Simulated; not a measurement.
# 2H-WSSe bilayer (AA) in a perpendicular field

Aim: how the 2H-WSSe bilayer (AA) screens a field along its normal, and what the field does to its bands. A positive field points along +c.

Main program and level: unnamed code; plane-wave DFT, PBE-D3(BJ), built-in PAW (set soft_1); PAW set soft_1, in the first sound run; inputs show where later runs differ.

## Step 1: The starting structure

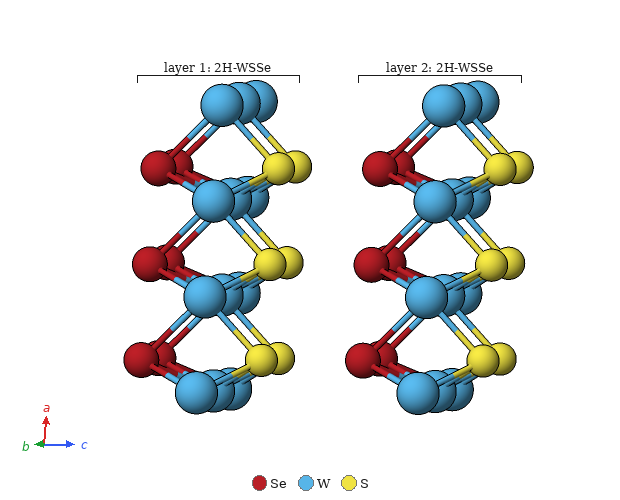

The cell as given, from the side, with the c axis across the page (selenium red, tungsten blue, sulfur yellow). 3×2×1 cells are drawn. Bonds to atoms that aren't drawn are left out. Some periodic images of atoms are drawn too.

The cell holds 6 atoms: 2 Se, 2 W and 2 S. Its edges and angles: a = 3.250 Å, b = 3.250 Å, c = 51.560 Å, α = 90.0°, β = 90.0°, γ = 120.0°. Regions: layer 1: 2H-WSSe, 3 atoms (1 Se, 1 W and 1 S); layer 2: 2H-WSSe, 3 atoms (1 Se, 1 W and 1 S). Vacuum lies along c.

Coordinates:

```cif
data_structure
_symmetry_space_group_name_H-M 'P 1'
_symmetry_Int_Tables_number 1
_cell_length_a 3.2500
_cell_length_b 3.2500
_cell_length_c 51.5596
_cell_angle_alpha 90.000
_cell_angle_beta 90.000
_cell_angle_gamma 120.000
_cell_volume 471.64
loop_
_atom_site_label
_atom_site_type_symbol
_atom_site_fract_x
_atom_site_fract_y
_atom_site_fract_z
_atom_site_occupancy
Se1 Se 0.33333 0.66667 0.40051 1
W2 W 0.00000 0.00000 0.43757 1
S3 S 0.33333 0.66667 0.47042 1
Se4 Se 0.33333 0.66667 0.52958 1
W5 W 0.00000 0.00000 0.56664 1
S6 S 0.33333 0.66667 0.59949 1
```

## Step 2: Relaxation

The starting cell is a guess, so the in-plane lattice and the atoms are relaxed first, with the slab cut off from its images along the normal.

input.yaml

```yaml
crystal:
  lattice:
    - [3.25, 0.0, 0.0]
    - [-1.625, 2.8145825623, 0.0]
    - [0.0, 0.0, 51.5596256159]
  atoms:
    - { symbol: Se, position: [0.3333333333, 0.6666666667, 0.400507175] }
    - { symbol: W, position: [0.0, 0.0, 0.4375656275] }
    - { symbol: S, position: [0.3333333333, 0.6666666667, 0.4704225936] }
    - { symbol: Se, position: [0.3333333333, 0.6666666667, 0.5295774064] }
    - { symbol: W, position: [0.0, 0.0, 0.5666358588] }
    - { symbol: S, position: [0.3333333333, 0.6666666667, 0.599492825] }
  periodic: [true, true, false]
kpoints:
  mp_grid: { grid: [12, 12, 1] }
hamiltonian:
  xc: pbe
  dispersion: d3bj
  pseudopotentials: { kind: paw, paw: { folder: soft_1 } }
scf:
  occupations: { method: fermi_dirac, width: 0.05 }
  convergence: { dr2_threshold: 1.0e-09 }
relax:
  f_tol: 0.004
  max_steps: 90
  cell: {}
output:
  write_potential: true
  write_density: true
  volumetric_format: npy
```

On the command line:

```
$ dft run input.yaml --threads 4 --pin off --max-ram 6144MiB --backend cpu --events-out ev --progress --plain --runs-dir out
```

Numbers of over 12 decimals in the logs are rounded to 6 here.

The program printed:

```text
Warning: relax.cell: scf.convergence.dr2_threshold = 1e-9 eV is looser than the 1.46180155347e-10 eV advised for a relaxation that steers and ends on the stress (1e-10 eV for each atom of the cell: 6, times the square of relax.cell.stress_2d_tol = 0.05 N/m over 20.3 Å (the atoms' height at the walk's start and 5 Å past either face), 2.468e-2 GPa, over a crystal's default 0.05). What an SCF threshold leaves in a stress goes as its square root, and in the free energy as the threshold itself, and one threshold admits the most on a small cell: [figures from the program's tests cut] Set scf.convergence.dr2_threshold to 1.46180155347e-10 eV or tighter. [rest of the remark cut]
Engine: dft, x86_64-unknown-linux-gnu
Pseudopotentials: kind: paw
Pseudopotential: Se, paw, valence charge 16, recommended cutoff 420 eV (normal), soft_1/Se.paw
Pseudopotential: W, paw, valence charge 14, recommended cutoff 420 eV (normal), soft_1/W.paw
Pseudopotential: S, paw, valence charge 6, recommended cutoff 420 eV (normal), soft_1/S.paw
Functional definition: PBE
  parameter kappa = 0.804
  parameter beta = 0.066725
  exchange = pbe_x(kappa = kappa, mu = beta*pi^2/3)
  correlation = pbe_c(beta = beta)
Crystal: 6 atoms, lattice volume = 471.636 Å³
Basis set: ecut = 420 eV, 9425 PW (Γ), exchange–correlation on 48×48×720 points (8 copies of the dense FFT grid, shifted against one another)
Bands: 44, of which v1, the nominal top of the filled ones, is band 36 counted from 1 (35 counted from 0)
Symmetry: 6 space group operations
Space group: P3m1 (ITA 156), of the structure as read, at distance tolerance 7.8e-5 Å
k-points: 19 of 144 (time reversal used)
Non-local potential: Se, projectors of the file, l = 0: 2, l = 1: 2, l = 2: 3, l = 3: 1
Non-local potential: W, projectors of the file, l = 0: 3, l = 1: 2, l = 2: 2, l = 3: 1
Non-local potential: S, projectors of the file, l = 0: 2, l = 1: 2, l = 2: 1
PAW form: soft (Blöchl's): semilocal exchange-correlation on the pseudo side does not see the compensation charge
PAW one-centre angular grid: Se, 590 points (default); XC on 64 Gauss nodes
PAW one-centre angular grid: W, 590 points (default); XC on 64 Gauss nodes
PAW one-centre angular grid: S, 110 points (default); XC on 64 Gauss nodes
Initial density: superposition of atomic densities (neutral atoms: chi_scale 0, normalization atom)
Initial wavefunctions: pseudopotential atomic-orbital guess
Functional: x = pbe(κ = 0.804, μ = 0.219515), c = pbe(β = 0.066725)
SCF iter   1: F=—  HF=-33520.006933 eV  |F-HF|=—  |Δ(HF+E_count)|=         —  Δρ=2.02e-2  dr2=3.35e0  ethr=3.10e-3  ⟨swp⟩=17.9  Hψ=5543  notcnv=0
preconditioner: auto → Resta (q_TF=auto, 1.995 Å⁻¹)  ε∞=2.6  [insulator: Δε(μ)=1.053 eV  Ē_g=8.076 eV  σ=0.050 eV  W_gap=1.00  n_scr=32 (ndim 8)  ℏωp=10.3 eV  f_vac=0.727  D(μ)=0.00/eV (n_scr^D=0)  ε∞_Penn≈2.6  vacuum switching on, ρ_ref=4.7e-3 e/Å³]
SCF iter   2: F=—  HF=-33519.727888 eV  |F-HF|=—  |Δ(HF+E_count)|=   2.79e-1  Δρ=1.36e-2  dr2=3.56e1  ethr=3.10e-3  ⟨swp⟩=4.3  Hψ=1747  notcnv=0  defer=41  recentre
preconditioner: auto → LDOS  [metal: Δε(μ)=0.096 eV  Ē_g=7.710 eV  σ=0.050 eV  W_gap=0.44  n_scr=32 (ndim 8)  ℏωp=10.3 eV  f_vac=0.727  D(μ)=5.47/eV (n_scr^D=22)  β→1.0]
SCF iter   3: F=—  HF=-33519.471590 eV  |F-HF|=—  |Δ(HF+E_count)|=   2.56e-1  Δρ=1.26e-2  dr2=1.15e0  ethr=3.10e-3  ⟨swp⟩=3.9  Hψ=1401  notcnv=0  defer=21
SCF iter   4: F=—  HF=-33519.292240 eV  |F-HF|=—  |Δ(HF+E_count)|=   1.79e-1  Δρ=3.68e-3  dr2=7.52e-1  ethr=1.60e-3  ⟨swp⟩=3.3  Hψ=1468  notcnv=0  defer=32
SCF iter   5: F=—  HF=-33519.303801 eV  |F-HF|=—  |Δ(HF+E_count)|=   1.16e-2  Δρ=4.46e-3  dr2=8.41e-1  ethr=1.04e-3  ⟨swp⟩=4.8  Hψ=1685  notcnv=0  defer=34
SCF iter   6: F=—  HF=-33519.246696 eV  |F-HF|=—  |Δ(HF+E_count)|=   5.71e-2  Δρ=2.39e-3  dr2=1.27e-1  ethr=1.04e-3  ⟨swp⟩=2.4  Hψ=1233  notcnv=0  defer=29
SCF iter   7: F=—  HF=-33519.234487 eV  |F-HF|=—  |Δ(HF+E_count)|=   1.22e-2  Δρ=6.75e-4  dr2=1.11e-2  ethr=1.76e-4  ⟨swp⟩=2.9  Hψ=1315  notcnv=0  defer=29
SCF iter   8: F=—  HF=-33519.235154 eV  |F-HF|=—  |Δ(HF+E_count)|=   6.67e-4  Δρ=3.54e-4  dr2=6.00e-3  ethr=1.54e-5  ⟨swp⟩=2.9  Hψ=1365  notcnv=0  defer=29
SCF iter   9: F=—  HF=-33519.235025 eV  |F-HF|=—  |Δ(HF+E_count)|=   1.29e-4  Δρ=1.76e-4  dr2=3.74e-3  ethr=8.34e-6  ⟨swp⟩=2.0  Hψ=963  notcnv=0  defer=29
SCF iter  10: F=—  HF=-33519.234789 eV  |F-HF|=—  |Δ(HF+E_count)|=   2.36e-4  Δρ=1.74e-4  dr2=8.24e-4  ethr=5.19e-6  ⟨swp⟩=2.4  Hψ=1045  notcnv=0  defer=29
SCF iter  11: F=—  HF=-33519.234640 eV  |F-HF|=—  |Δ(HF+E_count)|=   1.49e-4  Δρ=8.69e-5  dr2=3.79e-4  ethr=1.14e-6  ⟨swp⟩=2.9  Hψ=1240  notcnv=0  defer=29
SCF iter  12: F=—  HF=-33519.234613 eV  |F-HF|=—  |Δ(HF+E_count)|=   2.73e-5  Δρ=6.37e-5  dr2=3.44e-5  ethr=5.26e-7  ⟨swp⟩=2.6  Hψ=1094  notcnv=0  defer=29
SCF iter  13: F=—  HF=-33519.234619 eV  |F-HF|=—  |Δ(HF+E_count)|=   5.89e-6  Δρ=2.16e-5  dr2=3.39e-6  ethr=4.78e-8  ⟨swp⟩=3.1  Hψ=1329  notcnv=0  defer=29
SCF iter  14: F=—  HF=-33519.234508 eV  |F-HF|=—  |Δ(HF+E_count)|=   1.10e-4  Δρ=8.86e-6  dr2=3.49e-6  ethr=4.71e-9  ⟨swp⟩=3.4  Hψ=1570  notcnv=0  defer=29
SCF iter  15: F=—  HF=-33519.234508 eV  |F-HF|=—  |Δ(HF+E_count)|=   1.23e-7  Δρ=7.66e-6  dr2=2.84e-6  ethr=4.71e-9  ⟨swp⟩=2.7  Hψ=1084  notcnv=0  defer=29
SCF iter  16: F=—  HF=-33519.234508 eV  |F-HF|=—  |Δ(HF+E_count)|=   8.19e-8  Δρ=3.20e-6  dr2=4.68e-7  ethr=3.94e-9  ⟨swp⟩=1.8  Hψ=920  notcnv=0  defer=29
SCF iter  17: F=—  HF=-33519.234508 eV  |F-HF|=—  |Δ(HF+E_count)|=   1.25e-9  Δρ=6.81e-7  dr2=8.50e-9  ethr=6.50e-10  ⟨swp⟩=2.8  Hψ=1151  notcnv=0  defer=29
SCF iter  18: F=-33519.234508 eV  HF=-33519.234508 eV  |F-HF|=3.68e-9  |Δ(HF+E_count)|=  7.79e-10  Δρ=3.37e-7  dr2=9.13e-10  ethr=1.39e-12  ⟨swp⟩=12.1  Hψ=7682  notcnv=0
SCF 1 converged in 18 iterations: F = -33519.234508 eV  dr2 = 9.13e-10
  greatest PAW one-centre occupation: 1.000 electrons in one spin orbital (limit 2), on the Se atom at site 3 (counted from 0), in its partial waves of l = 2
relax step   1: F+E_penalty+E_count = -33519.23450804 eV  Δ(F+E_penalty+E_count) = +0.000e0 eV  max|allowed force component| = 3.055e0 eV/Å  Δτ_max = 0.0000 Å  P = -13.228 N/m  Ω = 471.636 Å³  fix = [c, alpha, beta]  reactions: c +0.000 N/m  (18 SCF iters, accepted)
Crystal: 6 atoms, lattice volume = 465.805 Å³
Basis set: ecut = 420 eV, 9281 PW (Γ), exchange–correlation on 48×48×720 points (8 copies of the dense FFT grid, shifted against one another)
Initial density: handed on by an earlier stage of this run
Initial wavefunctions: those handed on with the density
[...]
SCF iter  13: F=—  HF=-33520.375336 eV  |F-HF|=—  |Δ(HF+E_count)|=   8.16e-9  Δρ=5.59e-7  dr2=1.95e-8  ethr=1.53e-11  ⟨swp⟩=3.4  Hψ=1543  notcnv=0  defer=27
SCF iter  14: F=—  HF=-33520.375336 eV  |F-HF|=—  |Δ(HF+E_count)|=   1.11e-9  Δρ=1.80e-7  dr2=1.15e-9  ethr=1.53e-11  ⟨swp⟩=2.9  Hψ=1108  notcnv=0  defer=27
SCF iter  15: F=-33520.375336 eV  HF=-33520.375336 eV  |F-HF|=3.06e-10  |Δ(HF+E_count)|=  5.82e-11  Δρ=1.26e-7  dr2=4.49e-10  ethr=1.39e-12  ⟨swp⟩=12.7  Hψ=6057  notcnv=0
SCF 3 converged in 15 iterations: F = -33520.375336 eV  dr2 = 4.49e-10
relax step   3: F+E_penalty+E_count = -33520.37533579 eV  Δ(F+E_penalty+E_count) = -1.809e-2 eV  max|allowed force component| = 2.724e-1 eV/Å  Δτ_max = 0.1827 Å  P = -1.116 N/m  Ω = 463.702 Å³  energy of the carried Pulay correction = +4.160e-4 eV  fix = [c, alpha, beta]  reactions: c +0.000 N/m  (15 SCF iters, accepted)
[...]
relax step   4: F+E_penalty+E_count = -33520.38338204 eV  Δ(F+E_penalty+E_count) = -8.046e-3 eV  max|allowed force component| = 1.354e-1 eV/Å  Δτ_max = 0.0753 Å  P = +0.572 N/m  Ω = 461.974 Å³  energy of the carried Pulay correction = +5.076e-4 eV  fix = [c, alpha, beta]  reactions: c +0.000 N/m  (13 SCF iters, accepted)
[...]
relax step   5: F+E_penalty+E_count = -33520.38513534 eV  Δ(F+E_penalty+E_count) = -1.753e-3 eV  max|allowed force component| = 7.051e-3 eV/Å  Δτ_max = 0.0378 Å  P = +0.106 N/m  Ω = 462.265 Å³  energy of the carried Pulay correction = +4.921e-4 eV  fix = [c, alpha, beta]  reactions: c +0.000 N/m  (13 SCF iters, accepted)
[...]
relax step   6: F+E_penalty+E_count = -33520.38515245 eV  Δ(F+E_penalty+E_count) = -1.711e-5 eV  max|allowed force component| = 2.904e-3 eV/Å  Δτ_max = 0.0042 Å  P = +0.000 N/m  Ω = 462.567 Å³  energy of the carried Pulay correction = +4.761e-4 eV  fix = [c, alpha, beta]  reactions: c +0.000 N/m  (10 SCF iters, accepted)
Initial wavefunctions: pseudopotential atomic-orbital guess (no wavefunctions were taken with the density)
iter 1 solved again at ethr=7.02e-7 eV; its pass at ethr=3.10e-3 eV (dr2=5.05e-4 eV) is discarded
SCF iter   1: F=—  HF=-33520.384731 eV  |F-HF|=—  |Δ(HF+E_count)|=         —  Δρ=1.62e-5  dr2=2.67e-7  ethr=7.02e-7  ⟨swp⟩=5.8  Hψ=9229  notcnv=0
eigensolver tolerance schedule: the retry pair's looser diagonalisation over-reported the residual by 1890.96 of it (diagonalisation noise at 0.75 of the residual, at the tolerance the schedule requests for it); recorded, not acted on — ethr = c·dr2/N_el stays at c = 1.0e-1
preconditioner: auto → Resta (q_TF=auto, 2.001 Å⁻¹)  ε∞=2.5  [insulator: Δε(μ)=1.094 eV  Ē_g=8.548 eV  σ=0.050 eV  W_gap=1.00  n_scr=32 (ndim 8)  ℏωp=10.4 eV  f_vac=0.733  D(μ)=0.00/eV (n_scr^D=0)  ε∞_Penn≈2.5  vacuum switching on, ρ_ref=5.3e-3 e/Å³]
SCF iter   2: F=—  HF=-33520.384590 eV  |F-HF|=—  |Δ(HF+E_count)|=   1.41e-4  Δρ=8.54e-6  dr2=1.28e-7  ethr=3.71e-10  ⟨swp⟩=6.0  Hψ=2998  notcnv=0
SCF iter   3: F=—  HF=-33520.384590 eV  |F-HF|=—  |Δ(HF+E_count)|=   3.65e-8  Δρ=4.32e-6  dr2=5.45e-8  ethr=1.77e-10  ⟨swp⟩=3.1  Hψ=1357  notcnv=0
SCF iter   4: F=—  HF=-33520.384590 eV  |F-HF|=—  |Δ(HF+E_count)|=   9.44e-9  Δρ=1.45e-6  dr2=2.29e-8  ethr=7.57e-11  ⟨swp⟩=3.0  Hψ=1385  notcnv=0
SCF iter   5: F=—  HF=-33520.384590 eV  |F-HF|=—  |Δ(HF+E_count)|=   1.42e-9  Δρ=5.34e-7  dr2=4.64e-9  ethr=3.18e-11  ⟨swp⟩=2.7  Hψ=1167  notcnv=0
SCF iter   6: F=-33520.384590 eV  HF=-33520.384590 eV  |F-HF|=4.22e-10  |Δ(HF+E_count)|=  2.18e-11  Δρ=3.16e-7  dr2=4.92e-10  ethr=1.39e-12  ⟨swp⟩=14.6  Hψ=7409  notcnv=0
SCF 7 converged in 6 iterations: F = -33520.384590 eV  dr2 = 4.92e-10
relax step   7: F+E_penalty+E_count = -33520.38459002 eV  Δ(F+E_penalty+E_count) = +5.624e-4 eV  max|allowed force component| = 2.745e-3 eV/Å  Δτ_max = 0.0000 Å  P = +0.008 N/m  Ω = 462.567 Å³  fix = [c, alpha, beta]  reactions: c +0.000 N/m  stress off target by 8.12e-3 N/m on what of the cell is left free  SCF on the basis re-selected at this cell (its energy is not comparable with the rows above)  (6 SCF iters)
basis re-selected at this cell: Δ(F+E_penalty+E_count) = +5.624e-4 eV, ΔP = +0.008 N/m vs the last step (what re-selecting the basis moved, of the pressure what is left beyond the Pulay correction that the steps carried, after the strain that the cell walked since its last selection, with what the two solves' SCF thresholds leave and, on support functions, any second-order correction that the steps lacked; it is no m [...]
WARN: The output density's exchange-correlation potential varies sharply where the density is thin. Do not read a vacuum level from v_tot or v_xc, or from such a field of the output density. On a cell that repeats whose density bears no net charge and no dipole along the vacuum's axis use v_es (v_loc + v_h of the components); under efield.dipole_correction with no amplitude use v_es + v_field, which holds any externa [...]
SCF converged after 6 iterations
Free energy (F): -33520.384590 eV
Harris-Foulkes:  -33520.384590 eV  (|F-HF|=4.22e-10)
Internal energy: -33520.384588 eV  (E = F + TS)
E sigma→0 (E₀):  -33520.384589 eV
Entropy (-TS):   -0.000002 eV (-0.000 meV/atom)
Fermi energy:    -4.534170 eV
--- Per-component energies (eV) ---
  E_band       = -2284.076581
  E_kinetic    = 1279.080772
  E_local      = -462899.321466  (includes V_loc(G=0)·N_el)
  E_nonlocal   = -690.218900
  E_hartree    = 230777.949993
  E_xc         = -884.782963
  E_vxc        = -810.849129  (∫ρ·V_xc dr)
  E_paw        = -22632.045656  (= ΣΔE_a)
  E_vpaw       = -718.670869  (= ΣTr[D̂ρ^β])
  E_aug_tail   = -0.000425  (compensation charges beyond the density's cutoff)
  E_ewald      = 221531.155359
  E_disp       = -2.201303  (pairwise vdW)
  E_smearing   = -0.000002  (= −TS)
  E_closure    = -0.000000  (closes the sum)
  Σ components = -33520.384590   (vs F -33520.384590, Δ=0.00e0)
--- Forces (eV/Å), atoms counted from 1 ---
  atom   1  Se     0.00000000    -0.00000000    -0.00076739
  atom   2  W     -0.00000000     0.00000000     0.00185662
  atom   3  S      0.00000000     0.00000000    -0.00054878
  atom   4  Se     0.00000000    -0.00000000     0.00018554
  atom   5  W     -0.00000000     0.00000000     0.00202203
  atom   6  S      0.00000000     0.00000000    -0.00274420
  max |Σ_I F_I| component: 3.81e-6 eV/Å
--- 2D stress c σ (N/m, compression-positive) ---
        0.008123       0.000000      -0.000000
        0.000000       0.008123      -0.000000
       -0.000000      -0.000000       0.000000
  P = ½ c Tr σ = 0.0081 N/m
--- Band table (eV; the first three rows and the last of 19) ---
  k-point 0: bands = [... 32 lower, -6.2636, -6.2636, -5.8063, -5.1151, -2.7587, -2.7587, -2.5110, -2.5110, ... 4 higher]
  k-point 1: bands = [... 32 lower, -6.4185, -6.3596, -5.7883, -5.1784, -2.9555, -2.8679, -2.7120, -2.4862, ... 4 higher]
  k-point 2: bands = [... 32 lower, -6.6859, -6.5648, -5.9895, -5.4381, -3.5451, -3.0277, -2.9574, -2.6383, ... 4 higher]
  k-point 18: bands = [... 32 lower, -8.1495, -7.3770, -5.7369, -5.0575, -3.9127, -3.2292, -2.7212, -1.9746, ... 4 higher]
  the weakly bound empty levels are not read free of the cell's end (no_gap_told)
--- Relaxed structure (6 steps of the walk, 6 accepted, 1 SCFs on fresh bases) ---
  F+E_penalty+E_count = -33520.38459002 eV   max|allowed force component| = 2.745e-3 eV/Å   (the final SCF, on the basis selected at the relaxed cell)
  cell:  # Å, volume = 462.5665 Å³
    - [3.218599, 0.0, 0]
    - [-1.609300, 2.787389, 0]
    - [0, 0, 51.5596256159]
  atoms:
    - { symbol: Se, position: [0.333333, 0.666667, 0.402219] }
    - { symbol: W, position: [0, -3.700743415524894e-17, 0.435561] }
    - { symbol: S, position: [0.333333, 0.666667, 0.465453] }
    - { symbol: Se, position: [0.333333, 0.666667, 0.534792] }
    - { symbol: W, position: [0, -3.700743415524894e-17, 0.568119] }
    - { symbol: S, position: [0.333333, 0.666667, 0.598058] }
```

Wall time 2.2 min (4 threads of Intel Xeon Platinum 8259CL at 2.50GHz (Skylake/Cascade Lake), shared host); peak memory 1.1 GiB.

Step by step:

```csv
step,energy less that of the first step (eV),largest force component (eV/Å),volume (Å³)
1,0.0000,3.0547,471.64
2,-1.1227,0.7571,465.81
3,-1.1408,0.2723,463.70
4,-1.1489,0.1354,461.97
5,-1.1506,0.0071,462.26
6,-1.1506,0.0029,462.57
7*,-1.1501,0.0027,462.57
```

Relaxation steps marked * repeat the geometry before them on a plane-wave basis chosen anew for their cell, so energy and pressure can jump there.

The run keeps the 6 symmetry operations that it works with, so distortions that break them were not tested.

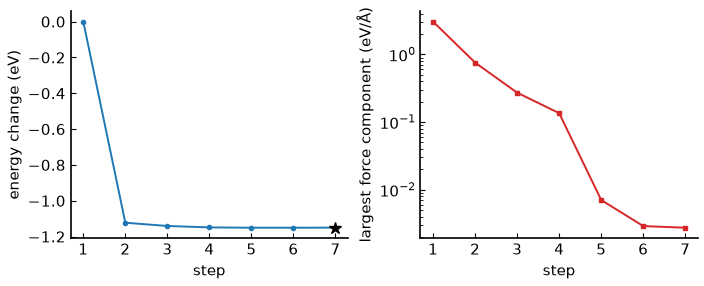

Energy and largest force along the relaxation. Stars mark steps on a basis chosen anew.

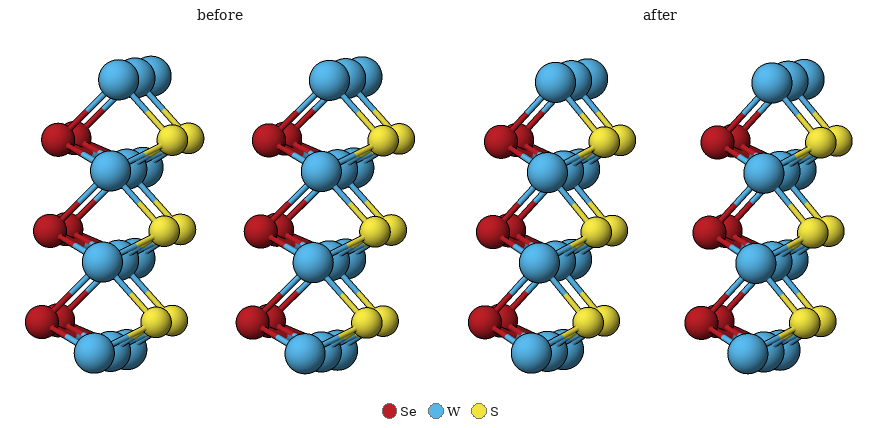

Before and after, at one scale. Bonds to atoms that aren't drawn are left out.

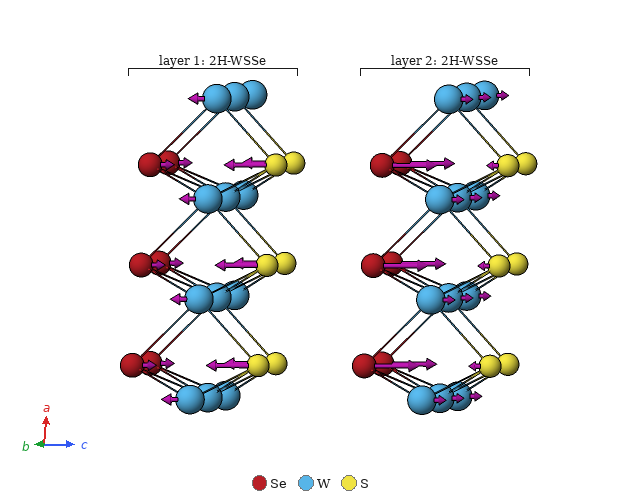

Displacements in the relaxation, exaggerated, measured against the changing cell; the longest in the cell stands for 0.27 Å. Bonds to atoms that aren't drawn are left out. 3×2×1 cells are drawn. Some periodic images of atoms are drawn too.

```csv
cell as run,before,after,change
a (Å),3.250,3.219,-1.0 %
b (Å),3.250,3.219,-1.0 %
```

The atoms that moved most (Å, along periodic axes as changes of fractional coordinates times the final cell, across vacuum about the mean position):

```
atom     dx     dy      dz  length
 Se4  0.000  0.000   0.269   0.269
  S3  0.000  0.000  -0.256   0.256
  W2  0.000  0.000  -0.103   0.103
 Se1  0.000  0.000   0.088   0.088
  W5  0.000  0.000   0.076   0.076
  S6  0.000  0.000  -0.074   0.074
```

The relaxed structure:

```cif
data_structure
_symmetry_space_group_name_H-M 'P 1'
_symmetry_Int_Tables_number 1
_cell_length_a 3.2186
_cell_length_b 3.2186
_cell_length_c 51.5596
_cell_angle_alpha 90.000
_cell_angle_beta 90.000
_cell_angle_gamma 120.000
_cell_volume 462.57
loop_
_atom_site_label
_atom_site_type_symbol
_atom_site_fract_x
_atom_site_fract_y
_atom_site_fract_z
_atom_site_occupancy
Se1 Se 0.33333 0.66667 0.40222 1
W2 W 0.00000 0.00000 0.43556 1
S3 S 0.33333 0.66667 0.46545 1
Se4 Se 0.33333 0.66667 0.53479 1
W5 W 0.00000 0.00000 0.56812 1
S6 S 0.33333 0.66667 0.59806 1
```

The lattice constant a goes from 3.250 to 3.219 Å.

(Continued in part 2 of 4.)

[Logs are printed without paths, hosts, clocks, repeated set-up lines and the standing remarks that a program may print on its own settings, such as how far it seeks lower states.]

[Hosts, paths, dates, database ids (printed as entryN), source tags and the programs' standing remarks are cut or masked in the printed files.]

[Maps of the electrostatic potential energy from the program leave out the sawtooth potential of an applied field or a dipole correction, so their vacuum need not be flat; planar profiles and work functions include it.]
